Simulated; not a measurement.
**Geometry relaxation, with input and output: SO2F2**

SO2F2, computed with wB97X-V/def2-SVP, RKS.

The geometry comes from this level: PBE0-D4/def2-TZVP. Figures and captions count atoms from 1; the log counts them from 0 in places.

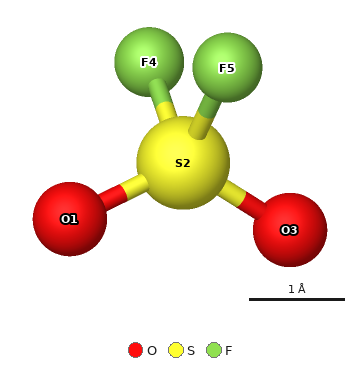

Fig. 1: The input geometry (ball-and-stick view, seen at a tilt; atoms are numbered from 1 in the order of the input).

Input
```yaml
crystal:
  periodic: [false, false, false]
  atoms:
    - {symbol: O, position_ang: [-0.388200, -0.151100, 1.421700]}
    - {symbol: S, position_ang: [0.070900, -0.096900, 0.095900]}
    - {symbol: O, position_ang: [1.129600, -0.862200, -0.418700]}
    - {symbol: F, position_ang: [-1.140900, -0.267600, -0.837400]}
    - {symbol: F, position_ang: [0.328600, 1.377800, -0.261400]}
basis:
  gaussian: {orbitals: def2-SVP}
hamiltonian: {xc: {name: wB97X-V}}
relax: {}
```

Command:
```bash
dft run job.yaml --threads 1 --pin off --max-ram 3480MiB --events-out events.jsonl --progress --plain --runs-dir runs
```

What the program printed
```
The last accepted step is kept in runs//last_step.txt (removed where the run ends without a failure and the disk answers)
Functional definition: wB97X-V
  name "wB97X-V"
  parameter omega = 0.3/bohr
  parameter cx = 0.167
  parameter cx1 = 0.603
  parameter cx2 = 1.194
  parameter css0 = 0.556
  parameter css1 = -0.257
  parameter cos0 = 1.219
  parameter cos1 = -1.850
  parameter b = 6.0
  parameter c = 0.01
  exchange = spin_sum(e_x_unif_sr(omega)*poly(b97_u_x, 1 - cx, cx1, cx2)) + cx*exact_x_sr(omega) + exact_x_lr(omega)
  correlation = spin_sum(e_c_pw_same_spin*poly(b97_u_same, css0, css1))
      + integral(e_c_pw_opposite_spin*poly(b97_u_opposite, cos0, cos1)) + vv10(b, c)
732 factors; integrals over basis functions are off by at most 3.3e-4 eV
171 factors; integrals over basis functions are off by at most 6.4e-7 eV
mean field evaluation 1: about -20335.6696 eV, gradient 7.3e1 eV
mean field evaluation 2: about -20332.6896 eV, gradient 8.7e1 eV
mean field evaluation 4: about -20344.7695 eV, gradient 2.4e0 eV
mean field evaluation 8: about -20344.8102 eV, gradient 4.8e-2 eV
mean field evaluation 16: about -20344.8102 eV, gradient 2.5e-5 eV
mean field -20344.81024420 eV, -747.6579862668 hartree, gradient 2.5e-5 eV, S^2 0.000000; 0 other end points of the search recorded, 0 dependent functions left out
the calculation of the forces begins
reference -20344.81024365 eV, -747.6579862464 hartree; 25, 25 occupied and 49, 49 virtual orbitals, 732 factors
relax step   1: F+E_penalty+E_count = -20344.81024420 eV  Δ(F+E_penalty+E_count) = +0.000e0 eV  max|allowed force component| = 1.603e0 eV/Å  Δτ_max = 0.0000 Å  (28 SCF iters, accepted)
these checks for a lower state are left out or cut short: starts, cluster_reference, orbital_swaps, neighbouring_geometries, increment
732 factors; integrals over basis functions are off by at most 3.2e-4 eV
171 factors; integrals over basis functions are off by at most 6.5e-7 eV
mean field -20344.86814570 eV, -747.6601141076 hartree, gradient 8.3e-5 eV, S^2 0.000000; 0 other end points of the search recorded, 0 dependent functions left out
the calculation of the forces begins
reference -20344.86814515 eV, -747.6601140872 hartree; 25, 25 occupied and 49, 49 virtual orbitals, 732 factors
relax step   2: F+E_penalty+E_count = -20344.86814570 eV  Δ(F+E_penalty+E_count) = -5.790e-2 eV  max|allowed force component| = 8.286e-1 eV/Å  Δτ_max = 0.0121 Å  (29 SCF iters, accepted)
these checks for a lower state are left out or cut short: starts, cluster_reference, orbital_swaps, neighbouring_geometries, increment
732 factors; integrals over basis functions are off by at most 3.1e-4 eV
171 factors; integrals over basis functions are off by at most 6.8e-7 eV
mean field -20344.89376771 eV, -747.6610556989 hartree, gradient 9.0e-5 eV, S^2 0.000000; 0 other end points of the search recorded, 0 dependent functions left out
the calculation of the forces begins
reference -20344.89376715 eV, -747.6610556784 hartree; 25, 25 occupied and 49, 49 virtual orbitals, 732 factors
relax step   3: F+E_penalty+E_count = -20344.89376771 eV  Δ(F+E_penalty+E_count) = -2.562e-2 eV  max|allowed force component| = 1.538e-1 eV/Å  Δτ_max = 0.0157 Å  (29 SCF iters, accepted)
these checks for a lower state are left out or cut short: starts, cluster_reference, orbital_swaps, neighbouring_geometries, increment
732 factors; integrals over basis functions are off by at most 3.1e-4 eV
171 factors; integrals over basis functions are off by at most 6.7e-7 eV
mean field -20344.89481566 eV, -747.6610942106 hartree, gradient 9.0e-5 eV, S^2 0.000000; 0 other end points of the search recorded, 0 dependent functions left out
the calculation of the forces begins
reference -20344.89481510 eV, -747.6610941901 hartree; 25, 25 occupied and 49, 49 virtual orbitals, 732 factors
relax step   4: F+E_penalty+E_count = -20344.89481566 eV  Δ(F+E_penalty+E_count) = -1.048e-3 eV  max|allowed force component| = 1.371e-2 eV/Å  Δτ_max = 0.0050 Å  (28 SCF iters, accepted)
these checks for a lower state are left out or cut short: starts, cluster_reference, orbital_swaps, neighbouring_geometries, increment
732 factors; integrals over basis functions are off by at most 3.1e-4 eV
171 factors; integrals over basis functions are off by at most 6.7e-7 eV
mean field evaluation 32: about -20344.8647 eV, gradient 1.5e-1 eV
mean field -20344.89484036 eV, -747.6610951181 hartree, gradient 4.7e-5 eV, S^2 0.000000; 0 other end points of the search recorded, 0 dependent functions left out
the calculation of the forces begins
reference -20344.89483980 eV, -747.6610950976 hartree; 25, 25 occupied and 49, 49 virtual orbitals, 732 factors
relax step   5: F+E_penalty+E_count = -20344.89484036 eV  Δ(F+E_penalty+E_count) = -2.469e-5 eV  max|allowed force component| = 5.429e-3 eV/Å  Δτ_max = 0.0012 Å  (22 SCF iters, accepted)
```

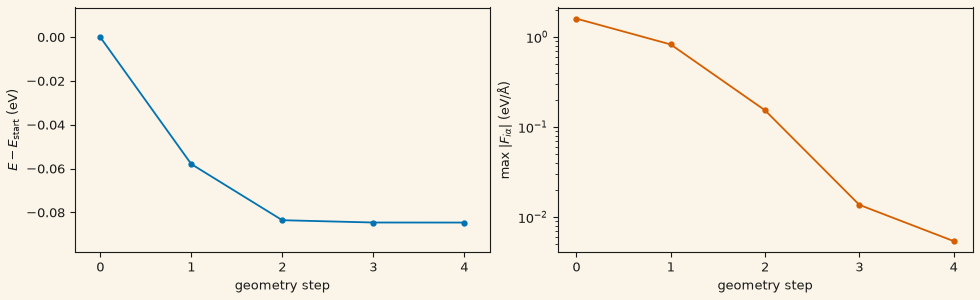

Fig. 2: Progress of the relaxation, step by step (the first geometry is step 0 here and step 1 in the log).

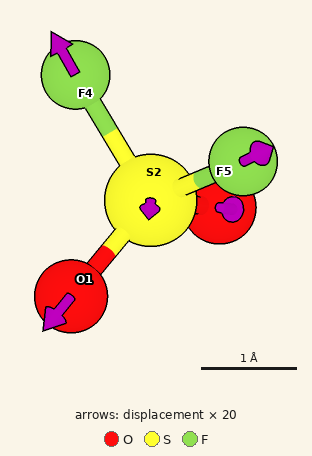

Fig. 3: The starting structure with the displacements as pink arrows, magnified 20 times (ball-and-stick view, seen at a tilt). The two geometries are laid on each other by the best rigid fit. Over 4 geometry steps the energy falls by 0.085 eV. Largest force component: 1.6 eV/Å at the start, 0.0054 eV/Å at the end. The largest moves after the best rigid fit, 0.027 Å, are those of F4 and F5. By element the largest moves are F 0.027 Å, O 0.026 Å, S 0.013 Å. Distances before and after: S2–F4 1.539 → 1.575 Å, O1–S2 1.404 → 1.424 Å. (Atoms are counted from 1 in the order of the input.)

```
732 factors; integrals over basis functions are off by at most 3.1e-4 eV
171 factors; integrals over basis functions are off by at most 6.7e-7 eV
mean field -20344.89484036 eV, -747.6610951181 hartree, gradient 4.7e-5 eV, S^2 0.000000; 1 other end points of the search recorded, 0 dependent functions left out
the calculation of the forces begins
reference -20344.89483980 eV, -747.6610950976 hartree; 25, 25 occupied and 49, 49 virtual orbitals, 732 factors
Total energy: -20344.89483980 eV, -747.6610950976 hartree
Atom 0 at    -0.396260    -0.152394     1.446103 Å, force    -0.000812     0.002323    -0.004520 eV/Å
Atom 1 at     0.076804    -0.104967     0.103918 Å, force     0.003950    -0.005429     0.005326 eV/Å
Atom 2 at     1.149043    -0.876435    -0.427723 Å, force    -0.003476     0.003570    -0.001281 eV/Å
Atom 3 at    -1.161894    -0.269645    -0.853980 Å, force    -0.001613    -0.002221    -0.000463 eV/Å
Atom 4 at     0.332308     1.403440    -0.268219 Å, force     0.001952     0.001758     0.000937 eV/Å
Dipole moment:    -0.079458     0.108596    -0.107487 e Å
```

Trajectory as extended XYZ (Å, eV, eV/Å), 5 frames, from step=1 to step=5
```
5
Properties=species:S:1:pos:R:3:forces:R:3 step=1 energy=-20344.81024
O    -0.3882   -0.1511    1.4217   -0.6079  -0.0179   1.6030
S     0.0709   -0.0969    0.0959    0.2600  -0.3550   0.3565
O     1.1296   -0.8622   -0.4187    1.2852  -0.9058  -0.6917
F    -1.1409   -0.2676   -0.8374   -1.1525  -0.1258  -0.9026
F     0.3286    1.3778   -0.2614    0.2153   1.4045  -0.3651
5
Properties=species:S:1:pos:R:3:forces:R:3 step=2 energy=-20344.86815
O    -0.3914   -0.1523    1.4333   -0.3015   0.0172   0.7208
S     0.0723   -0.0988    0.0978    0.2833  -0.3868   0.3857
O     1.1388   -0.8692   -0.4222    0.5794  -0.3961  -0.3473
F    -1.1498   -0.2684   -0.8444   -0.6790  -0.0629  -0.5362
F     0.3301    1.3887   -0.2643    0.1178   0.8286  -0.2230
5
Properties=species:S:1:pos:R:3:forces:R:3 step=3 energy=-20344.89377
O    -0.3973   -0.1521    1.4478    0.0297  -0.0334   0.0197
S     0.0791   -0.1081    0.1070   -0.1126   0.1538  -0.1528
O     1.1504   -0.8772   -0.4290    0.0138  -0.0260   0.0393
F    -1.1597   -0.2639   -0.8544    0.0056  -0.0796   0.0356
F     0.3275    1.4013   -0.2714    0.0635  -0.0148   0.0583
5
Properties=species:S:1:pos:R:3:forces:R:3 step=4 energy=-20344.89482
O    -0.3959   -0.1528    1.4463   -0.0036   0.0043  -0.0033
S     0.0769   -0.1051    0.1040    0.0019  -0.0026   0.0026
O     1.1492   -0.8767   -0.4272   -0.0024   0.0038  -0.0048
F    -1.1616   -0.2685   -0.8541   -0.0078  -0.0137  -0.0011
F     0.3314    1.4032   -0.2689    0.0118   0.0082   0.0065
5
Properties=species:S:1:pos:R:3:forces:R:3 step=5 energy=-20344.89484
O    -0.3963   -0.1524    1.4461   -0.0008   0.0023  -0.0045
S     0.0768   -0.1050    0.1039    0.0040  -0.0054   0.0053
O     1.1490   -0.8764   -0.4277   -0.0035   0.0036  -0.0013
F    -1.1619   -0.2696   -0.8540   -0.0016  -0.0022  -0.0005
F     0.3323    1.4034   -0.2682    0.0020   0.0018   0.0009
```

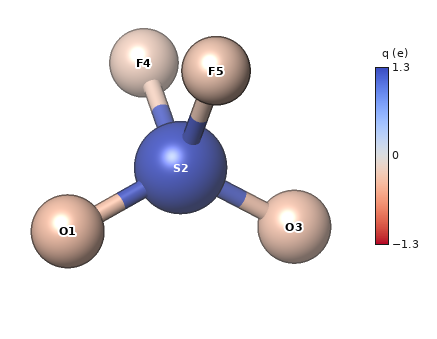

Fig. 4: Mulliken charges, as the colour of each atom (ball-and-stick view, seen at a tilt; atoms are numbered from 1 in the order of the input). By element: O −0.38, S +1.28 and F −0.26 e.

Key numbers

- outcome: converged
- total energy: −747.661095 hartree
- basis functions: 74
- largest force: 0.009 eV/Å
- SCF solution under orbital rotations: stable
- dipole moment: 0.83 D
- hardware: 1 thread of Intel Xeon @ 2.50GHz (Skylake/Cascade Lake), 96 GiB of memory available, shared host
- wall time: 46 s
- peak memory: 0.21 GiB
